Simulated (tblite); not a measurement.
Geometry relaxation, with input and output: C7H12OSi (part 1 of 3)

The run: geometry relaxation of C7H12OSi. Method and program: GFN2-xTB geometry optimisation, gas phase (tblite 0.8.0).

It belongs to a series of runs on one base structure; here: H on C replaced by CH2OH.

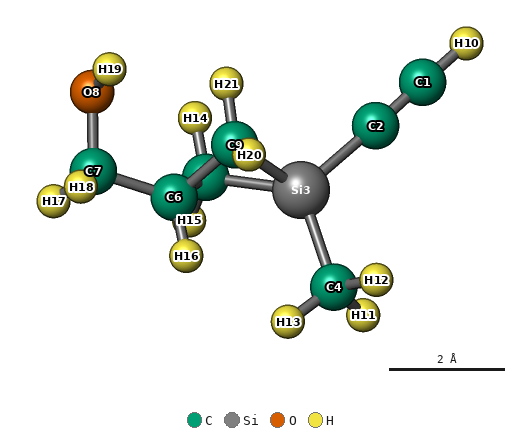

Fig. 1: The starting structure (ball-and-stick view, seen at a tilt; atoms are numbered from 1 in the order of the input).

### Results in brief

| quantity | value |
| --- | --- |
| outcome | converged |
| total energy | −728.8469 eV |
| hardware | 1 CPU thread, shared host |
| wall time | 6 s |
| peak memory | 0.18 GiB |

### Input file
```
{"job": {"kind": "relax", "xc": "GFN2-xTB", "basis": "xTB"}, "charge": 0, "multiplicity": 1}
C     -2.797000     2.247500     1.532900
C     -2.150400     1.477700     0.894500
Si    -1.136400     0.276900    -0.019000
C     -1.856300    -0.299800    -1.628300
C     -0.102600    -0.866400     0.964800
C      0.950900    -0.733400    -0.122500
C      2.365800    -1.091200     0.276800
O      2.729000    -0.240400     1.324900
C      0.667200     0.756600    -0.097600
H     -3.398000     2.956300     2.095700
H     -2.863600    -0.763300    -1.466300
H     -1.991900     0.606700    -2.260800
H     -1.172100    -0.950500    -2.173600
H      0.195800    -0.435200     1.931900
H     -0.484800    -1.907000     1.031900
H      0.649200    -1.135600    -1.096900
H      2.421400    -2.164200     0.529900
H      3.011400    -0.871900    -0.595600
H      3.044200     0.615300     0.945000
H      0.968000     1.303700    -1.004400
H      0.941300     1.235000     0.877300
```

The first line tells a small driver script what to run in tblite; the rest is the geometry in Å.

Launch command:
```bash
OMP_NUM_THREADS=1 python <driver script> task.json out
```

### The program's output
```
step      E/eV     max force
  0    -727.38769    4.014
  1    -727.72912    4.353
  2    -727.79946    5.855
  3    -728.08838    0.843
  4    -728.23390    0.793
  5    -728.33846    1.065
  6    -728.37187    0.627
  7    -728.41763    0.530
  8    -728.44732    0.705
  9    -728.47290    0.469
 10    -728.48996    0.391
 11    -728.50606    0.365
 12    -728.52308    0.596
 13    -728.53868    0.522
 14    -728.54976    0.221
 15    -728.55697    0.187
 16    -728.56341    0.313
 17    -728.57144    0.354
 18    -728.58155    0.315
 19    -728.59268    0.299
 20    -728.60233    0.239
 21    -728.60977    0.239
 22    -728.61609    0.200
 23    -728.62207    0.191
 24    -728.62795    0.223
 25    -728.63405    0.254
 26    -728.64127    0.225
 27    -728.64969    0.282
 28    -728.65831    0.255
 29    -728.66556    0.222
 30    -728.67190    0.204
 31    -728.67777    0.232
 32    -728.68353    0.249
 33    -728.68790    0.155
 34    -728.69107    0.146
 35    -728.69400    0.127
 36    -728.69738    0.183
 37    -728.70057    0.176
 38    -728.70281    0.090
 39    -728.70437    0.093
 40    -728.70593    0.102
 41    -728.70778    0.141
 42    -728.70988    0.121
 43    -728.71215    0.133
 44    -728.71516    0.135
 45    -728.71945    0.210
 46    -728.72496    0.225
 47    -728.73057    0.163
 48    -728.73538    0.166
 49    -728.73898    0.157
 50    -728.74155    0.168
 51    -728.74420    0.127
 52    -728.74669    0.094
 53    -728.74804    0.104
 54    -728.74952    0.108
 55    -728.75090    0.083
 56    -728.75212    0.082
 57    -728.75288    0.074
 58    -728.75384    0.098
 59    -728.75473    0.095
 60    -728.75572    0.069
 61    -728.75692    0.077
 62    -728.75880    0.116
 63    -728.76202    0.216
 64    -728.76730    0.298
 65    -728.77370    0.274
 66    -728.77858    0.147
 67    -728.78166    0.140
 68    -728.78157    0.288
 69    -728.78522    0.147
 70    -728.78698    0.095
 71    -728.78987    0.211
 72    -728.79163    0.144
 73    -728.79346    0.148
 74    -728.79493    0.077
 75    -728.79625    0.079
 76    -728.79720    0.195
 77    -728.79809    0.124
 78    -728.79870    0.052
 79    -728.79902    0.088
 80    -728.79936    0.054
 81    -728.80005    0.061
 82    -728.80074    0.086
 83    -728.80162    0.091
 84    -728.80230    0.072
 85    -728.80298    0.060
 86    -728.80386    0.076
 87    -728.80525    0.082
 88    -728.80698    0.097
 89    -728.80849    0.075
 90    -728.80959    0.085
 91    -728.81053    0.083
 92    -728.81158    0.096
 93    -728.81294    0.099
 94    -728.81442    0.159
 95    -728.81594    0.097
 96    -728.81736    0.093
 97    -728.81860    0.069
 98    -728.81928    0.073
 99    -728.82004    0.064
100    -728.82081    0.065
101    -728.82182    0.077
102    -728.82289    0.098
103    -728.82419    0.119
104    -728.82545    0.078
105    -728.82676    0.088
106    -728.82783    0.123
107    -728.82910    0.099
108    -728.83050    0.093
109    -728.83186    0.099
110    -728.83295    0.131
111    -728.83388    0.082
112    -728.83503    0.099
113    -728.83623    0.086
114    -728.83721    0.089
115    -728.83812    0.078
116    -728.83876    0.072
117    -728.84011    0.066
118    -728.84097    0.047
119    -728.84164    0.057
120    -728.84207    0.059
121    -728.84242    0.041
122    -728.84275    0.052
123    -728.84303    0.034
124    -728.84323    0.034
125    -728.84339    0.024
126    -728.84354    0.023
127    -728.84370    0.030
128    -728.84385    0.026
129    -728.84399    0.027
130    -728.84413    0.026
131    -728.84428    0.023
132    -728.84444    0.028
133    -728.84460    0.030
134    -728.84477    0.025
135    -728.84493    0.026
136    -728.84507    0.024
137    -728.84518    0.021
138    -728.84527    0.020
139    -728.84538    0.029
140    -728.84550    0.031
141    -728.84562    0.037
142    -728.84573    0.026
143    -728.84583    0.021
144    -728.84593    0.024
145    -728.84605    0.032
146    -728.84616    0.034
147    -728.84628    0.031
148    -728.84639    0.028
149    -728.84653    0.027
150    -728.84667    0.023
151    -728.84677    0.017
152    -728.84683    0.013
153    -728.84687    0.012
154    -728.84690    0.012
155    -728.84693    0.010
```

### Trajectory as extended XYZ (Å, eV, eV/Å), 23 of the 156 frames kept, from step=0 to step=155
```
21
Properties=species:S:1:pos:R:3:forces:R:3 step=0 energy=-727.38769
C    -2.7970    2.2475    1.5329   -1.3630   1.5640   1.2280
C    -2.1504    1.4777    0.8945    0.0510  -0.2910  -0.2250
Si   -1.1364    0.2769   -0.0190   -1.0340   1.3250   0.2430
C    -1.8563   -0.2998   -1.6283   -1.1010   0.3230  -0.9050
C    -0.1026   -0.8664    0.9648   -0.8540  -3.8300   0.8440
C     0.9509   -0.7334   -0.1225    0.1720   0.9460   0.9010
C     2.3658   -1.0912    0.2768   -0.0810   0.2750  -1.0010
O     2.7290   -0.2404    1.3249    1.1600   0.4330   0.4810
C     0.6672    0.7566   -0.0976    0.5760   2.1340  -1.7630
H    -3.3980    2.9563    2.0957    0.6510  -0.7320  -0.5770
H    -2.8636   -0.7633   -1.4663    1.0380   0.2720  -0.4150
H    -1.9919    0.6067   -2.2608   -0.1350  -0.6950   0.3020
H    -1.1721   -0.9505   -2.1736   -0.4530  -0.1140   0.1060
H     0.1958   -0.4352    1.9319    0.0530  -0.7020  -0.4800
H    -0.4848   -1.9070    1.0319    0.3550   0.2790   0.7410
H     0.6492   -1.1356   -1.0969    0.3100  -0.3080   0.4410
H     2.4214   -2.1642    0.5299    0.2630   0.5270   0.3150
H     3.0114   -0.8719   -0.5956    0.0760  -0.4660   0.1250
H     3.0442    0.6153    0.9450   -0.4390  -0.9630   0.4000
H     0.9680    1.3037   -1.0044    0.5740   0.2550   0.5450
H     0.9413    1.2350    0.8773    0.1810  -0.2320  -1.3070
21
Properties=species:S:1:pos:R:3:forces:R:3 step=7 energy=-728.41763
C    -2.8595    2.3096    1.5770   -0.3100   0.3350   0.2690
C    -2.2294    1.5205    0.9324    0.0540  -0.1660  -0.0830
Si   -1.1810    0.3266    0.0087    0.0250   0.1390   0.0180
C    -1.8866   -0.2623   -1.6458   -0.2060  -0.0440  -0.1420
C    -0.1680   -0.9974    0.9392    0.2940   0.2060  -0.0190
C     0.9501   -0.6791   -0.0846    0.0500  -0.0780  -0.0220
C     2.3816   -1.0438    0.2766    0.0730  -0.1360   0.0380
O     2.8899   -0.2991    1.3524    0.1630   0.0290  -0.0250
C     0.6487    0.8286   -0.2104    0.0760  -0.1460   0.1970
H    -3.4296    3.0008    2.1326    0.0380  -0.0400  -0.0410
H    -2.8366   -0.7685   -1.5188   -0.1200   0.0530   0.0260
H    -2.0448    0.5892   -2.3031   -0.0410  -0.0720  -0.0070
H    -1.2309   -0.9638   -2.1566    0.0370   0.1180   0.0740
H     0.1747   -0.5927    1.8899   -0.1180  -0.0730   0.1530
H    -0.4621   -2.0304    1.1188    0.0820   0.0740  -0.3870
H     0.7137   -1.1791   -1.0217    0.1420  -0.1270  -0.1690
H     2.4393   -2.0873    0.5768   -0.0490  -0.2190   0.1070
H     3.0280   -0.9205   -0.6075   -0.0430   0.0220  -0.0090
H     3.0162    0.5874    1.0052    0.0240   0.2350   0.2270
H     1.0849    1.3880   -1.0375   -0.1560  -0.2900  -0.1070
H     0.9926    1.2903    0.7172   -0.0150   0.1780  -0.0960
21
Properties=species:S:1:pos:R:3:forces:R:3 step=14 energy=-728.54976
C    -2.9043    2.3377    1.5993    0.1270  -0.1490  -0.1020
C    -2.2721    1.5319    0.9660    0.0060   0.1090   0.0860
Si   -1.1877    0.3675    0.0172   -0.0030  -0.2130   0.0030
C    -1.9362   -0.2406   -1.6320   -0.0300   0.0300  -0.0330
C    -0.1487   -0.9938    0.9194   -0.0750  -0.0630  -0.0650
C     0.9913   -0.6702   -0.0623    0.0250  -0.0680   0.0020
C     2.4251   -1.0518    0.3047    0.0130   0.0440   0.0550
O     2.9962   -0.3140    1.3553    0.0050   0.0430   0.0750
C     0.6578    0.8210   -0.2344    0.1370  -0.0370  -0.0790
H    -3.4615    3.0361    2.1564   -0.0230  -0.0350  -0.0280
H    -2.8877   -0.7527   -1.5199    0.0470   0.0330   0.1350
H    -2.0964    0.5760   -2.3303   -0.0180   0.0980   0.0950
H    -1.2490   -0.9280   -2.1180   -0.0200  -0.0450   0.0500
H     0.1371   -0.6668    1.9220   -0.0730  -0.1530  -0.0860
H    -0.4360   -2.0467    0.9570   -0.0310   0.1990  -0.0010
H     0.8063   -1.2020   -0.9997   -0.0800   0.0290  -0.0730
H     2.4501   -2.0982    0.6302    0.0130   0.0910  -0.0110
H     3.0400   -0.9606   -0.6103    0.0250   0.0030   0.1510
H     2.9953    0.6204    1.1128   -0.0420  -0.0700  -0.0150
H     1.0525    1.2874   -1.1322   -0.0540   0.0450  -0.0530
H     1.0190    1.3642    0.6394    0.0540   0.1090  -0.1050
21
Properties=species:S:1:pos:R:3:forces:R:3 step=21 energy=-728.60977
C    -2.8923    2.3136    1.5932    0.1150  -0.1080  -0.0910
C    -2.2153    1.5261    0.9863   -0.1120   0.1670   0.1190
Si   -1.1590    0.3698    0.0177    0.0680  -0.0350   0.0180
C    -1.9659   -0.2137   -1.6001    0.0020   0.0100   0.0980
C    -0.1459   -1.0122    0.8741   -0.1490  -0.1120   0.0280
C     1.0262   -0.6636   -0.0641   -0.0230  -0.0700   0.0300
C     2.4509   -1.0447    0.3577   -0.0130   0.0090  -0.0590
O     3.0150   -0.3046    1.4124   -0.2280   0.0700   0.0010
C     0.6759    0.8215   -0.2912    0.1260   0.0000  -0.0800
H    -3.4784    3.0022    2.1259   -0.0740   0.0480   0.0620
H    -2.9115   -0.7167   -1.4268   -0.0190   0.0440  -0.0080
H    -2.1409    0.6232   -2.2713   -0.0100  -0.1050   0.0010
H    -1.2961   -0.9208   -2.0823   -0.0980   0.0510  -0.1260
H     0.0810   -0.7866    1.9138    0.1100   0.0020  -0.0310
H    -0.4877   -2.0440    0.8226    0.0810  -0.0080  -0.0080
H     0.8457   -1.1897   -1.0082    0.1370  -0.0420   0.0150
H     2.4710   -2.0887    0.6862   -0.0680   0.0470   0.0270
H     3.0988   -0.9673   -0.5310    0.0260   0.0360  -0.0200
H     2.9535    0.6284    1.1761    0.0160   0.0050   0.0480
H     0.9913    1.2277   -1.2479    0.0610   0.0060  -0.0450
H     1.0749    1.4570    0.4973    0.0510  -0.0150   0.0180
21
Properties=species:S:1:pos:R:3:forces:R:3 step=28 energy=-728.65831
C    -2.8810    2.3110    1.5991    0.1160  -0.1450  -0.0980
C    -2.1523    1.5512    1.0152   -0.0970   0.0800   0.0480
Si   -1.1123    0.3796    0.0294   -0.0050   0.1580  -0.1280
C    -2.0004   -0.1950   -1.5547   -0.0310   0.0850   0.0280
C    -0.1296   -1.0457    0.8258   -0.0780  -0.0620  -0.0390
C     1.0515   -0.6832   -0.0970    0.0150   0.0570  -0.0590
C     2.4471   -1.0195    0.4058    0.0400  -0.0430   0.0390
O     2.8779   -0.2624    1.5080    0.0550   0.0210  -0.0340
C     0.7244    0.8022   -0.3579   -0.2150   0.0720  -0.1170
H    -3.5171    2.9693    2.1177    0.0230   0.0130   0.0210
H    -2.9512   -0.6619   -1.3197    0.0020  -0.0240  -0.0390
H    -2.1967    0.6442   -2.2119   -0.0850   0.0870  -0.0120
H    -1.3975   -0.9007   -2.1199   -0.0250  -0.0390   0.1090
H     0.1088   -0.8930    1.8746    0.1210   0.0480  -0.0070
H    -0.4939   -2.0642    0.7129    0.0570  -0.0210   0.0010
H     0.9357   -1.2274   -1.0393   -0.0260  -0.0150   0.0020
H     2.4531   -2.0564    0.7411    0.0510  -0.1300   0.0800
H     3.1505   -0.9362   -0.4393    0.0920   0.1000   0.1050
H     2.9157    0.6614    1.2361   -0.0320   0.0140   0.0400
H     0.9904    1.1574   -1.3543    0.0290  -0.0500   0.0930
H     1.1682    1.4865    0.3690   -0.0060  -0.2040  -0.0290
21
Properties=species:S:1:pos:R:3:forces:R:3 step=35 energy=-728.69400
C    -2.8694    2.2960    1.6016    0.0500  -0.0370  -0.0240
C    -2.0979    1.5725    1.0289   -0.0150  -0.0180  -0.0210
Si   -1.0812    0.4034    0.0134    0.0330   0.0240  -0.0280
C    -2.0649   -0.1461   -1.5181   -0.0300   0.0040   0.0260
C    -0.1159   -1.0667    0.7594    0.1050  -0.0570  -0.0440
C     1.0825   -0.7092   -0.1414    0.0930   0.0450  -0.0730
C     2.4525   -1.0014    0.4680    0.0550   0.0360   0.0240
O     2.7728   -0.2227    1.5962   -0.0290  -0.0040   0.0500
C     0.7491    0.7649   -0.4462   -0.0800   0.0600  -0.0190
H    -3.5304    2.9342    2.1159    0.0480  -0.0020   0.0160
H    -3.0007   -0.6099   -1.2281   -0.0780   0.0150   0.0010
H    -2.2943    0.6948   -2.1637   -0.0270   0.0010  -0.0190
H    -1.5056   -0.8756   -2.0961    0.0170   0.0330  -0.0200
H     0.1660   -0.9711    1.8042   -0.0650   0.0720   0.0480
H    -0.4803   -2.0771    0.5992   -0.0780  -0.0400   0.0620
H     1.0180   -1.2742   -1.0740    0.0380  -0.0850  -0.0030
H     2.4636   -2.0391    0.8156    0.0610   0.0290  -0.0100
H     3.2348   -0.8774   -0.2967   -0.0200  -0.0470  -0.0400
H     2.8551    0.6968    1.3177   -0.0550  -0.0320   0.0270
H     0.9935    1.0789   -1.4596    0.0160   0.0030   0.0440
H     1.2439    1.4461    0.2443   -0.0350   0.0010   0.0030
21
Properties=species:S:1:pos:R:3:forces:R:3 step=42 energy=-728.70988
C    -2.8448    2.2818    1.5989   -0.0180   0.0460   0.0480
C    -2.0816    1.5611    1.0136    0.0460  -0.0390  -0.0160
Si   -1.0764    0.3927   -0.0108    0.0440   0.0260   0.0030
C    -2.1061   -0.1296   -1.5149   -0.0030  -0.0210  -0.0340
C    -0.1044   -1.0740    0.7358    0.0680   0.0250  -0.0020
C     1.1039   -0.7234   -0.1621    0.0360  -0.0250   0.0470
C     2.4687   -0.9922    0.4825   -0.0330   0.0200   0.0180
O     2.7309   -0.2165    1.6285    0.0440  -0.0300  -0.0410
C     0.7514    0.7505   -0.4757    0.0770  -0.0870   0.0300
H    -3.4946    2.9209    2.1267    0.0440  -0.0120   0.0010
H    -3.0422   -0.5862   -1.2111    0.0020  -0.0090  -0.0150
H    -2.3419    0.7128   -2.1563   -0.0040   0.0090  -0.0030
H    -1.5449   -0.8535   -2.0972   -0.0800  -0.0270  -0.0870
H     0.1646   -0.9432    1.7819   -0.0170   0.0110   0.0050
H    -0.4833   -2.0843    0.6099    0.0150  -0.0330   0.0030
H     1.0735   -1.3178   -1.0812   -0.0470   0.0580   0.0300
H     2.4997   -2.0308    0.8295   -0.0150   0.0440  -0.0350
H     3.2686   -0.8615   -0.2672   -0.0670   0.0540   0.0690
H     2.8019    0.7076    1.3643   -0.0510  -0.0130   0.0080
H     1.0100    1.0754   -1.4805   -0.0050  -0.0170  -0.0150
H     1.2381    1.4270    0.2260   -0.0370   0.0170  -0.0150
21
Properties=species:S:1:pos:R:3:forces:R:3 step=49 energy=-728.73898
C    -2.7258    2.2389    1.6053   -0.0400   0.0340   0.0460
C    -1.9740    1.5238    0.9976    0.0540  -0.0410  -0.1070
Si   -1.0341    0.3613   -0.1061   -0.1080  -0.1000   0.0560
C    -2.2148   -0.0933   -1.5264   -0.0500  -0.0220  -0.0310
C    -0.0728   -1.0978    0.6764   -0.0260   0.0940   0.0300
C     1.1712   -0.7498   -0.1706   -0.0580  -0.0330   0.0230
C     2.4985   -0.9507    0.5653   -0.0080   0.0370  -0.0280
O     2.6333   -0.2005    1.7489   -0.0350  -0.0480  -0.0340
C     0.7950    0.6954   -0.5733    0.0240  -0.0180   0.0610
H    -3.3731    2.8640    2.1560    0.1070  -0.0380  -0.0150
H    -3.1335   -0.5075   -1.1224   -0.0040  -0.0060   0.0170
H    -2.4880    0.7899   -2.0951    0.0270  -0.0030  -0.0380
H    -1.8009   -0.8275   -2.2131    0.0570   0.0800   0.0600
H     0.1495   -0.9316    1.7299   -0.0160  -0.0610  -0.0090
H    -0.4473   -2.1125    0.5654    0.0840   0.0050  -0.0160
H     1.2159   -1.3751   -1.0655   -0.0620  -0.0220  -0.0050
H     2.5780   -1.9993    0.8673   -0.0200   0.0330   0.0550
H     3.3362   -0.7381   -0.1159    0.0140   0.0690  -0.0440
H     2.5718    0.7343    1.5225   -0.0310  -0.0040   0.0160
H     1.0507    0.9666   -1.5931    0.0470  -0.0240  -0.0420
H     1.2554    1.4265    0.0875    0.0450   0.0690   0.0050
21
Properties=species:S:1:pos:R:3:forces:R:3 step=56 energy=-728.75212
C    -2.6688    2.2182    1.6072    0.0030   0.0370   0.0230
C    -1.9512    1.5038    0.9597    0.0180  -0.0010  -0.0090
Si   -1.0404    0.3283   -0.1449   -0.0180  -0.0420   0.0130
C    -2.2534   -0.0897   -1.5507    0.0390   0.0050   0.0110
C    -0.0689   -1.0990    0.6847   -0.0110   0.0180  -0.0030
C     1.1750   -0.7530   -0.1582   -0.0170  -0.0060  -0.0030
C     2.5066   -0.9320    0.5703   -0.0130  -0.0090   0.0180
O     2.6172   -0.2066    1.7693   -0.0310   0.0290   0.0230
C     0.7974    0.6832   -0.5823    0.0000  -0.0020  -0.0080
H    -3.2769    2.8547    2.1835    0.0220   0.0140   0.0300
H    -3.1686   -0.4991   -1.1299    0.0520   0.0100  -0.0620
H    -2.5190    0.8064   -2.1054    0.0080  -0.0390   0.0260
H    -1.8489   -0.8109   -2.2542    0.0050   0.0000   0.0330
H     0.1343   -0.9062    1.7375   -0.0200  -0.0360  -0.0080
H    -0.4020   -2.1295    0.5904   -0.0100   0.0180   0.0010
H     1.2075   -1.3901   -1.0452    0.0160  -0.0160  -0.0210
H     2.6119   -1.9787    0.8673    0.0310  -0.0300  -0.0390
H     3.3369   -0.6764   -0.1079   -0.0170   0.0100  -0.0050
H     2.4751    0.7256    1.5729   -0.0220   0.0400   0.0110
H     1.0871    0.9365   -1.5989   -0.0240  -0.0020  -0.0240
H     1.2402    1.4312    0.0756   -0.0100   0.0030  -0.0060
21
Properties=species:S:1:pos:R:3:forces:R:3 step=63 energy=-728.76202
C    -2.6061    2.2281    1.6252    0.0770  -0.0530  -0.0180
C    -1.9178    1.5133    0.9468   -0.0460   0.0610   0.1260
Si   -1.0378    0.3118   -0.1438   -0.0030  -0.0100  -0.2160
C    -2.2553   -0.0857   -1.5494   -0.0490  -0.0380  -0.0370
C    -0.0670   -1.1156    0.6722   -0.0760  -0.1080   0.0150
C     1.1780   -0.7658   -0.1639   -0.0080   0.0160  -0.0080
C     2.4962   -0.9042    0.5913    0.0390   0.0370  -0.0150
O     2.5382   -0.1906    1.8036    0.0170   0.0260   0.0140
C     0.7933    0.6606   -0.6147   -0.0060   0.0270  -0.0540
H    -3.1847    2.8578    2.2326   -0.0540   0.1080   0.0680
H    -3.1749   -0.4989   -1.1476   -0.0010  -0.0120   0.0570
H    -2.5267    0.8146   -2.0931    0.0650  -0.0080   0.0030
H    -1.8615   -0.8046   -2.2595    0.0750   0.0100  -0.0170
H     0.1187   -0.9528    1.7313    0.0590   0.0440   0.0320
H    -0.3958   -2.1444    0.5613   -0.0670  -0.0370  -0.0410
H     1.2299   -1.4161   -1.0415    0.0290   0.0050   0.0220
H     2.6527   -1.9537    0.8602   -0.0150   0.0500   0.0470
H     3.3243   -0.5964   -0.0656    0.0380   0.0400  -0.0010
H     2.3735    0.7440    1.6226   -0.0180  -0.1130  -0.0240
H     1.0731    0.8861   -1.6438   -0.0700  -0.0070   0.0700
H     1.2408    1.4297    0.0165    0.0140  -0.0370  -0.0220
```

Hardware: one thread of Intel Xeon at 2.5 GHz. The machine was shared with other jobs.
